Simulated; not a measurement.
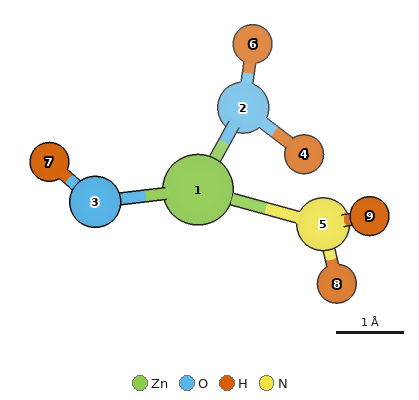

Figure 1. The input geometry (ball-and-stick view, seen at a tilt; atoms are numbered from 1 in the order of the input). Sticks mark near contacts. Bond lengths as drawn: H–N 1.02 Å, H–O 0.96 to 1.19 Å, N–Zn 1.97 Å and O–Zn 1.79 to 2.03 Å.

Run report: ZnNH$_{5}$O$_{2}$, molecular dynamics (part 1 of 3)

The run: molecular dynamics of ZnNH$_{5}$O$_{2}$. Method and program: RKS PBE0-D4/def2-SVP.

It belongs to a series of runs on one base structure; here: dynamics from the highest image of the converged band. Figures and captions count atoms from 1; the log counts them from 0 in places.

## Input
```yaml
crystal:
  periodic: [false, false, false]
  atoms:
    - { symbol: Zn, position_ang: [-0.433591, 0.100937, -0.631791] }
    - { symbol: O, position_ang: [1.47201, 0.290871, 0.039478] }
    - { symbol: O, position_ang: [-1.33077, 0.616511, -2.095287] }
    - { symbol: H, position_ang: [0.841115, -0.245212, 0.897504] }
    - { symbol: "N", position_ang: [-0.361648, -0.765223, 1.138222] }
    - { symbol: H, position_ang: [1.917312, 1.109054, 0.279552] }
    - { symbol: H, position_ang: [-0.757258, 1.044369, -2.738768] }
    - { symbol: H, position_ang: [-0.433102, -1.778684, 1.212465] }
    - { symbol: H, position_ang: [-0.913868, -0.372723, 1.898628] }
basis:
  gaussian: { orbitals: def2-SVP }
hamiltonian:
  xc: pbe0
  dispersion: d4
md:
  timestep: 0.5
  n_steps: 200
  ensemble: nve
  temperature: 300.0
  initial_velocities: maxwell_boltzmann
  seed: 9499
```

Machine: 2 threads of Intel Xeon @ 2.70GHz, 189 GiB of memory available, shared host.

Command:
```bash
dft run input.yaml --threads 2 --pin off --max-ram 3072MiB --backend cpu --events-out ev --progress --plain --runs-dir out
```

## The program's output
```
Engine: dft, x86_64-unknown-linux-gnu
Functional definition: PBE0
  parameter a = 0.25
  parameter kappa = 0.804
  parameter beta = 0.06672455060314922
  exchange = (1 - a)*pbe_x(kappa = kappa, mu = beta*pi^2/3) + a*exact_x
  correlation = pbe_c(beta = beta)
1034 factors; integrals over basis functions are off by at most 3.1e-4 eV
mean field evaluation 1: about -54048.9320 eV, gradient 8.5e1 eV
mean field evaluation 2: about -54026.7370 eV, gradient 1.4e2 eV
mean field evaluation 4: about -54061.6602 eV, gradient 6.8e0 eV
mean field evaluation 8: about -54061.8364 eV, gradient 6.0e-1 eV
mean field evaluation 16: about -54061.8369 eV, gradient 2.6e-5 eV
mean field -54061.83687967 eV, -1986.7358608987 hartree, gradient 2.6e-5 eV, S^2 0.000000; 0 other end points of the search recorded, 0 dependent functions left out
the calculation of the forces begins
reference -54061.83691424 eV, -1986.7358621691 hartree; 29, 29 occupied and 69, 69 virtual orbitals, 1034 factors
md step     0: t =     0.00 fs  T =   300.0 K  F+E_penalty+E_count = -54061.94365849 eV  E_kin = 0.271446 eV  conserved = -54061.67221249 eV  (27 SCF iters)
these checks for a lower state are left out or cut short: starts, cluster_reference, orbital_swaps, neighbouring_geometries, increment
1034 factors; integrals over basis functions are off by at most 3.0e-4 eV
mean field -54061.82975031 eV, -1986.7355988995 hartree, gradient 2.7e-5 eV, S^2 0.000000; 0 other end points of the search recorded, 0 dependent functions left out
the calculation of the forces begins
reference -54061.82978479 eV, -1986.7356001665 hartree; 29, 29 occupied and 69, 69 virtual orbitals, 1034 factors
md step     1: t =     0.50 fs  T =   292.3 K  F+E_penalty+E_count = -54061.93652886 eV  E_kin = 0.264481 eV  conserved = -54061.67204826 eV  (31 SCF iters)
[... from here on the SCF iterations and repeated set-up lines of each step are left out, up to the last step ...]
md step     2: t =     1.00 fs  T =   272.4 K  F+E_penalty+E_count = -54061.91807302 eV  E_kin = 0.246479 eV  conserved = -54061.67159396 eV  (31 SCF iters)
md step     3: t =     1.50 fs  T =   247.9 K  F+E_penalty+E_count = -54061.89534442 eV  E_kin = 0.224262 eV  conserved = -54061.67108233 eV  (31 SCF iters)
md step     4: t =     2.00 fs  T =   227.1 K  F+E_penalty+E_count = -54061.87623565 eV  E_kin = 0.205442 eV  conserved = -54061.67079367 eV  (31 SCF iters)
md step     5: t =     2.50 fs  T =   214.8 K  F+E_penalty+E_count = -54061.86524981 eV  E_kin = 0.194384 eV  conserved = -54061.67086532 eV  (32 SCF iters)
md step     6: t =     3.00 fs  T =   210.2 K  F+E_penalty+E_count = -54061.86142813 eV  E_kin = 0.190230 eV  conserved = -54061.67119783 eV  (31 SCF iters)
md step     7: t =     3.50 fs  T =   208.1 K  F+E_penalty+E_count = -54061.85979713 eV  E_kin = 0.188249 eV  conserved = -54061.67154835 eV  (31 SCF iters)
md step     8: t =     4.00 fs  T =   202.6 K  F+E_penalty+E_count = -54061.85500409 eV  E_kin = 0.183294 eV  conserved = -54061.67171052 eV  (31 SCF iters)
md step     9: t =     4.50 fs  T =   191.1 K  F+E_penalty+E_count = -54061.84450525 eV  E_kin = 0.172885 eV  conserved = -54061.67162026 eV  (30 SCF iters)
md step    10: t =     5.00 fs  T =   175.0 K  F+E_penalty+E_count = -54061.82965325 eV  E_kin = 0.158310 eV  conserved = -54061.67134334 eV  (32 SCF iters)
md step    11: t =     5.50 fs  T =   158.9 K  F+E_penalty+E_count = -54061.81475059 eV  E_kin = 0.143740 eV  conserved = -54061.67101053 eV  (32 SCF iters)
md step    12: t =     6.00 fs  T =   148.4 K  F+E_penalty+E_count = -54061.80500693 eV  E_kin = 0.134244 eV  conserved = -54061.67076299 eV  (32 SCF iters)
md step    13: t =     6.50 fs  T =   147.6 K  F+E_penalty+E_count = -54061.80428024 eV  E_kin = 0.133563 eV  conserved = -54061.67071680 eV  (32 SCF iters)
md step    14: t =     7.00 fs  T =   157.3 K  F+E_penalty+E_count = -54061.81323924 eV  E_kin = 0.142314 eV  conserved = -54061.67092500 eV  (32 SCF iters)
md step    15: t =     7.50 fs  T =   173.8 K  F+E_penalty+E_count = -54061.82857599 eV  E_kin = 0.157239 eV  conserved = -54061.67133701 eV  (32 SCF iters)
md step    16: t =     8.00 fs  T =   190.2 K  F+E_penalty+E_count = -54061.84386455 eV  E_kin = 0.172075 eV  conserved = -54061.67178980 eV  (31 SCF iters)
md step    17: t =     8.50 fs  T =   199.0 K  F+E_penalty+E_count = -54061.85213534 eV  E_kin = 0.180071 eV  conserved = -54061.67206432 eV  (28 SCF iters)
md step    18: t =     9.00 fs  T =   195.9 K  F+E_penalty+E_count = -54061.84922464 eV  E_kin = 0.177218 eV  conserved = -54061.67200657 eV  (31 SCF iters)
md step    19: t =     9.50 fs  T =   181.7 K  F+E_penalty+E_count = -54061.83606842 eV  E_kin = 0.164427 eV  conserved = -54061.67164137 eV  (31 SCF iters)
md step    20: t =    10.00 fs  T =   162.5 K  F+E_penalty+E_count = -54061.81825656 eV  E_kin = 0.147071 eV  conserved = -54061.67118582 eV  (32 SCF iters)
md step    21: t =    10.50 fs  T =   145.7 K  F+E_penalty+E_count = -54061.80272710 eV  E_kin = 0.131814 eV  conserved = -54061.67091275 eV  (31 SCF iters)
md step    22: t =    11.00 fs  T =   135.6 K  F+E_penalty+E_count = -54061.79367508 eV  E_kin = 0.122725 eV  conserved = -54061.67095053 eV  (31 SCF iters)
md step    23: t =    11.50 fs  T =   132.0 K  F+E_penalty+E_count = -54061.79060086 eV  E_kin = 0.119399 eV  conserved = -54061.67120159 eV  (30 SCF iters)
md step    24: t =    12.00 fs  T =   130.7 K  F+E_penalty+E_count = -54061.78970784 eV  E_kin = 0.118259 eV  conserved = -54061.67144901 eV  (31 SCF iters)
md step    25: t =    12.50 fs  T =   127.8 K  F+E_penalty+E_count = -54061.78713593 eV  E_kin = 0.115605 eV  conserved = -54061.67153055 eV  (31 SCF iters)
md step    26: t =    13.00 fs  T =   121.6 K  F+E_penalty+E_count = -54061.78147972 eV  E_kin = 0.110056 eV  conserved = -54061.67142324 eV  (31 SCF iters)
md step    27: t =    13.50 fs  T =   113.9 K  F+E_penalty+E_count = -54061.77425774 eV  E_kin = 0.103048 eV  conserved = -54061.67120945 eV  (30 SCF iters)
md step    28: t =    14.00 fs  T =   108.0 K  F+E_penalty+E_count = -54061.76872787 eV  E_kin = 0.097728 eV  conserved = -54061.67100017 eV  (31 SCF iters)
md step    29: t =    14.50 fs  T =   107.5 K  F+E_penalty+E_count = -54061.76816838 eV  E_kin = 0.097286 eV  conserved = -54061.67088251 eV  (30 SCF iters)
md step    30: t =    15.00 fs  T =   114.5 K  F+E_penalty+E_count = -54061.77446460 eV  E_kin = 0.103560 eV  conserved = -54061.67090498 eV  (31 SCF iters)
md step    31: t =    15.50 fs  T =   128.4 K  F+E_penalty+E_count = -54061.78729741 eV  E_kin = 0.116218 eV  conserved = -54061.67107969 eV  (30 SCF iters)
md step    32: t =    16.00 fs  T =   146.5 K  F+E_penalty+E_count = -54061.80396446 eV  E_kin = 0.132590 eV  conserved = -54061.67137464 eV  (32 SCF iters)
md step    33: t =    16.50 fs  T =   163.8 K  F+E_penalty+E_count = -54061.81994676 eV  E_kin = 0.148248 eV  conserved = -54061.67169913 eV  (32 SCF iters)
md step    34: t =    17.00 fs  T =   175.2 K  F+E_penalty+E_count = -54061.83039366 eV  E_kin = 0.158483 eV  conserved = -54061.67191079 eV  (31 SCF iters)
md step    35: t =    17.50 fs  T =   177.3 K  F+E_penalty+E_count = -54061.83231793 eV  E_kin = 0.160436 eV  conserved = -54061.67188145 eV  (31 SCF iters)
md step    36: t =    18.00 fs  T =   171.2 K  F+E_penalty+E_count = -54061.82646096 eV  E_kin = 0.154861 eV  conserved = -54061.67159950 eV  (28 SCF iters)
md step    37: t =    18.50 fs  T =   161.5 K  F+E_penalty+E_count = -54061.81734623 eV  E_kin = 0.146131 eV  conserved = -54061.67121515 eV  (32 SCF iters)
md step    38: t =    19.00 fs  T =   154.7 K  F+E_penalty+E_count = -54061.81095237 eV  E_kin = 0.140002 eV  conserved = -54061.67095070 eV  (32 SCF iters)
md step    39: t =    19.50 fs  T =   155.2 K  F+E_penalty+E_count = -54061.81138093 eV  E_kin = 0.140446 eV  conserved = -54061.67093467 eV  (31 SCF iters)
md step    40: t =    20.00 fs  T =   163.4 K  F+E_penalty+E_count = -54061.81893467 eV  E_kin = 0.147816 eV  conserved = -54061.67111830 eV  (31 SCF iters)
md step    41: t =    20.50 fs  T =   176.2 K  F+E_penalty+E_count = -54061.83081843 eV  E_kin = 0.159472 eV  conserved = -54061.67134644 eV  (32 SCF iters)
md step    42: t =    21.00 fs  T =   190.1 K  F+E_penalty+E_count = -54061.84346444 eV  E_kin = 0.171977 eV  conserved = -54061.67148753 eV  (31 SCF iters)
md step    43: t =    21.50 fs  T =   202.3 K  F+E_penalty+E_count = -54061.85456624 eV  E_kin = 0.183062 eV  conserved = -54061.67150379 eV  (31 SCF iters)
md step    44: t =    22.00 fs  T =   212.5 K  F+E_penalty+E_count = -54061.86371457 eV  E_kin = 0.192276 eV  conserved = -54061.67143867 eV  (32 SCF iters)
md step    45: t =    22.50 fs  T =   221.5 K  F+E_penalty+E_count = -54061.87176080 eV  E_kin = 0.200393 eV  conserved = -54061.67136773 eV  (32 SCF iters)
md step    46: t =    23.00 fs  T =   230.2 K  F+E_penalty+E_count = -54061.87965041 eV  E_kin = 0.208297 eV  conserved = -54061.67135294 eV  (31 SCF iters)
md step    47: t =    23.50 fs  T =   238.8 K  F+E_penalty+E_count = -54061.88745185 eV  E_kin = 0.216035 eV  conserved = -54061.67141651 eV  (31 SCF iters)
md step    48: t =    24.00 fs  T =   245.9 K  F+E_penalty+E_count = -54061.89400857 eV  E_kin = 0.222473 eV  conserved = -54061.67153574 eV  (31 SCF iters)
md step    49: t =    24.50 fs  T =   249.4 K  F+E_penalty+E_count = -54061.89730680 eV  E_kin = 0.225652 eV  conserved = -54061.67165474 eV  (32 SCF iters)
md step    50: t =    25.00 fs  T =   247.2 K  F+E_penalty+E_count = -54061.89537960 eV  E_kin = 0.223675 eV  conserved = -54061.67170428 eV  (32 SCF iters)
md step    51: t =    25.50 fs  T =   238.5 K  F+E_penalty+E_count = -54061.88740673 eV  E_kin = 0.215778 eV  conserved = -54061.67162908 eV  (32 SCF iters)
md step    52: t =    26.00 fs  T =   224.5 K  F+E_penalty+E_count = -54061.87456625 eV  E_kin = 0.203147 eV  conserved = -54061.67141947 eV  (32 SCF iters)
md step    53: t =    26.50 fs  T =   208.9 K  F+E_penalty+E_count = -54061.86012655 eV  E_kin = 0.188985 eV  conserved = -54061.67114144 eV  (31 SCF iters)
md step    54: t =    27.00 fs  T =   196.1 K  F+E_penalty+E_count = -54061.84836489 eV  E_kin = 0.177436 eV  conserved = -54061.67092865 eV  (28 SCF iters)
md step    55: t =    27.50 fs  T =   189.6 K  F+E_penalty+E_count = -54061.84250517 eV  E_kin = 0.171598 eV  conserved = -54061.67090708 eV  (32 SCF iters)
md step    56: t =    28.00 fs  T =   189.8 K  F+E_penalty+E_count = -54061.84283720 eV  E_kin = 0.171744 eV  conserved = -54061.67109287 eV  (32 SCF iters)
md step    57: t =    28.50 fs  T =   193.6 K  F+E_penalty+E_count = -54061.84649738 eV  E_kin = 0.175132 eV  conserved = -54061.67136560 eV  (32 SCF iters)
md step    58: t =    29.00 fs  T =   196.4 K  F+E_penalty+E_count = -54061.84928145 eV  E_kin = 0.177728 eV  conserved = -54061.67155380 eV  (31 SCF iters)
md step    59: t =    29.50 fs  T =   195.3 K  F+E_penalty+E_count = -54061.84823280 eV  E_kin = 0.176678 eV  conserved = -54061.67155483 eV  (32 SCF iters)
md step    60: t =    30.00 fs  T =   189.9 K  F+E_penalty+E_count = -54061.84324203 eV  E_kin = 0.171855 eV  conserved = -54061.67138658 eV  (32 SCF iters)
md step    61: t =    30.50 fs  T =   183.1 K  F+E_penalty+E_count = -54061.83683500 eV  E_kin = 0.165680 eV  conserved = -54061.67115508 eV  (33 SCF iters)
md step    62: t =    31.00 fs  T =   178.6 K  F+E_penalty+E_count = -54061.83257801 eV  E_kin = 0.161591 eV  conserved = -54061.67098715 eV  (33 SCF iters)
md step    63: t =    31.50 fs  T =   179.2 K  F+E_penalty+E_count = -54061.83311438 eV  E_kin = 0.162141 eV  conserved = -54061.67097365 eV  (33 SCF iters)
md step    64: t =    32.00 fs  T =   185.2 K  F+E_penalty+E_count = -54061.83873073 eV  E_kin = 0.167591 eV  conserved = -54061.67113984 eV  (33 SCF iters)
md step    65: t =    32.50 fs  T =   194.0 K  F+E_penalty+E_count = -54061.84695715 eV  E_kin = 0.175520 eV  conserved = -54061.67143709 eV  (33 SCF iters)
md step    66: t =    33.00 fs  T =   200.7 K  F+E_penalty+E_count = -54061.85334426 eV  E_kin = 0.181592 eV  conserved = -54061.67175254 eV  (32 SCF iters)
md step    67: t =    33.50 fs  T =   200.4 K  F+E_penalty+E_count = -54061.85324853 eV  E_kin = 0.181309 eV  conserved = -54061.67193961 eV  (32 SCF iters)
md step    68: t =    34.00 fs  T =   190.3 K  F+E_penalty+E_count = -54061.84410585 eV  E_kin = 0.172231 eV  conserved = -54061.67187501 eV  (32 SCF iters)
md step    69: t =    34.50 fs  T =   172.1 K  F+E_penalty+E_count = -54061.82727721 eV  E_kin = 0.155745 eV  conserved = -54061.67153258 eV  (32 SCF iters)
md step    70: t =    35.00 fs  T =   151.7 K  F+E_penalty+E_count = -54061.80834169 eV  E_kin = 0.137306 eV  conserved = -54061.67103531 eV  (32 SCF iters)
md step    71: t =    35.50 fs  T =   137.6 K  F+E_penalty+E_count = -54061.79511364 eV  E_kin = 0.124487 eV  conserved = -54061.67062677 eV  (32 SCF iters)
md step    72: t =    36.00 fs  T =   136.3 K  F+E_penalty+E_count = -54061.79390034 eV  E_kin = 0.123360 eV  conserved = -54061.67054034 eV  (29 SCF iters)
md step    73: t =    36.50 fs  T =   149.4 K  F+E_penalty+E_count = -54061.80599894 eV  E_kin = 0.135159 eV  conserved = -54061.67083960 eV  (24 SCF iters)
md step    74: t =    37.00 fs  T =   171.8 K  F+E_penalty+E_count = -54061.82677104 eV  E_kin = 0.155405 eV  conserved = -54061.67136639 eV  (32 SCF iters)
md step    75: t =    37.50 fs  T =   194.7 K  F+E_penalty+E_count = -54061.84803859 eV  E_kin = 0.176190 eV  conserved = -54061.67184847 eV  (33 SCF iters)
md step    76: t =    38.00 fs  T =   210.1 K  F+E_penalty+E_count = -54061.86221240 eV  E_kin = 0.190139 eV  conserved = -54061.67207384 eV  (32 SCF iters)
md step    77: t =    38.50 fs  T =   214.0 K  F+E_penalty+E_count = -54061.86558331 eV  E_kin = 0.193593 eV  conserved = -54061.67199049 eV  (32 SCF iters)
md step    78: t =    39.00 fs  T =   207.3 K  F+E_penalty+E_count = -54061.85922105 eV  E_kin = 0.187530 eV  conserved = -54061.67169104 eV  (31 SCF iters)
md step    79: t =    39.50 fs  T =   194.8 K  F+E_penalty+E_count = -54061.84762986 eV  E_kin = 0.176298 eV  conserved = -54061.67133216 eV  (33 SCF iters)
md step    80: t =    40.00 fs  T =   182.7 K  F+E_penalty+E_count = -54061.83633038 eV  E_kin = 0.165271 eV  conserved = -54061.67105929 eV  (33 SCF iters)
md step    81: t =    40.50 fs  T =   175.3 K  F+E_penalty+E_count = -54061.82956519 eV  E_kin = 0.158605 eV  conserved = -54061.67096011 eV  (33 SCF iters)
md step    82: t =    41.00 fs  T =   174.5 K  F+E_penalty+E_count = -54061.82889350 eV  E_kin = 0.157847 eV  conserved = -54061.67104645 eV  (33 SCF iters)
md step    83: t =    41.50 fs  T =   178.8 K  F+E_penalty+E_count = -54061.83299626 eV  E_kin = 0.161742 eV  conserved = -54061.67125456 eV  (33 SCF iters)
md step    84: t =    42.00 fs  T =   184.8 K  F+E_penalty+E_count = -54061.83869166 eV  E_kin = 0.167228 eV  conserved = -54061.67146344 eV  (32 SCF iters)
md step    85: t =    42.50 fs  T =   189.3 K  F+E_penalty+E_count = -54061.84283631 eV  E_kin = 0.171295 eV  conserved = -54061.67154103 eV  (32 SCF iters)
md step    86: t =    43.00 fs  T =   191.1 K  F+E_penalty+E_count = -54061.84434677 eV  E_kin = 0.172927 eV  conserved = -54061.67141997 eV  (32 SCF iters)
md step    87: t =    43.50 fs  T =   192.3 K  F+E_penalty+E_count = -54061.84516780 eV  E_kin = 0.173998 eV  conserved = -54061.67116996 eV  (32 SCF iters)
md step    88: t =    44.00 fs  T =   196.9 K  F+E_penalty+E_count = -54061.84914773 eV  E_kin = 0.178152 eV  conserved = -54061.67099573 eV  (32 SCF iters)
md step    89: t =    44.50 fs  T =   207.6 K  F+E_penalty+E_count = -54061.85894607 eV  E_kin = 0.187833 eV  conserved = -54061.67111354 eV  (32 SCF iters)
md step    90: t =    45.00 fs  T =   222.5 K  F+E_penalty+E_count = -54061.87288027 eV  E_kin = 0.201317 eV  conserved = -54061.67156319 eV  (32 SCF iters)
md step    91: t =    45.50 fs  T =   234.7 K  F+E_penalty+E_count = -54061.88444223 eV  E_kin = 0.212322 eV  conserved = -54061.67211986 eV  (27 SCF iters)
md step    92: t =    46.00 fs  T =   235.7 K  F+E_penalty+E_count = -54061.88571205 eV  E_kin = 0.213302 eV  conserved = -54061.67241051 eV  (32 SCF iters)
md step    93: t =    46.50 fs  T =   221.8 K  F+E_penalty+E_count = -54061.87288358 eV  E_kin = 0.200708 eV  conserved = -54061.67217525 eV  (31 SCF iters)
md step    94: t =    47.00 fs  T =   197.3 K  F+E_penalty+E_count = -54061.85000707 eV  E_kin = 0.178514 eV  conserved = -54061.67149281 eV  (31 SCF iters)
md step    95: t =    47.50 fs  T =   173.4 K  F+E_penalty+E_count = -54061.82768930 eV  E_kin = 0.156917 eV  conserved = -54061.67077251 eV  (31 SCF iters)
md step    96: t =    48.00 fs  T =   161.9 K  F+E_penalty+E_count = -54061.81697664 eV  E_kin = 0.146515 eV  conserved = -54061.67046203 eV  (31 SCF iters)
md step    97: t =    48.50 fs  T =   168.0 K  F+E_penalty+E_count = -54061.82271670 eV  E_kin = 0.152014 eV  conserved = -54061.67070231 eV  (32 SCF iters)
md step    98: t =    49.00 fs  T =   188.0 K  F+E_penalty+E_count = -54061.84133963 eV  E_kin = 0.170064 eV  conserved = -54061.67127546 eV  (32 SCF iters)
md step    99: t =    49.50 fs  T =   212.3 K  F+E_penalty+E_count = -54061.86390874 eV  E_kin = 0.192055 eV  conserved = -54061.67185367 eV  (32 SCF iters)
md step   100: t =    50.00 fs  T =   230.8 K  F+E_penalty+E_count = -54061.88104333 eV  E_kin = 0.208817 eV  conserved = -54061.67222653 eV  (32 SCF iters)
md step   101: t =    50.50 fs  T =   236.6 K  F+E_penalty+E_count = -54061.88637541 eV  E_kin = 0.214052 eV  conserved = -54061.67232349 eV  (32 SCF iters)
md step   102: t =    51.00 fs  T =   227.5 K  F+E_penalty+E_count = -54061.87794499 eV  E_kin = 0.205807 eV  conserved = -54061.67213774 eV  (31 SCF iters)
md step   103: t =    51.50 fs  T =   206.4 K  F+E_penalty+E_count = -54061.85844509 eV  E_kin = 0.186745 eV  conserved = -54061.67169959 eV  (31 SCF iters)
md step   104: t =    52.00 fs  T =   180.7 K  F+E_penalty+E_count = -54061.83466346 eV  E_kin = 0.163542 eV  conserved = -54061.67112186 eV  (31 SCF iters)
md step   105: t =    52.50 fs  T =   160.2 K  F+E_penalty+E_count = -54061.81556528 eV  E_kin = 0.144942 eV  conserved = -54061.67062282 eV  (32 SCF iters)
md step   106: t =    53.00 fs  T =   153.0 K  F+E_penalty+E_count = -54061.80883604 eV  E_kin = 0.138394 eV  conserved = -54061.67044227 eV  (32 SCF iters)
```

The PBE0-D4/def2-SVP dynamics run behind this (9 atoms in its input) took 11 min of wall time on 2 threads of Intel Xeon at 2.7 GHz. The machine was shared, so the time is rough. The program was a development build.
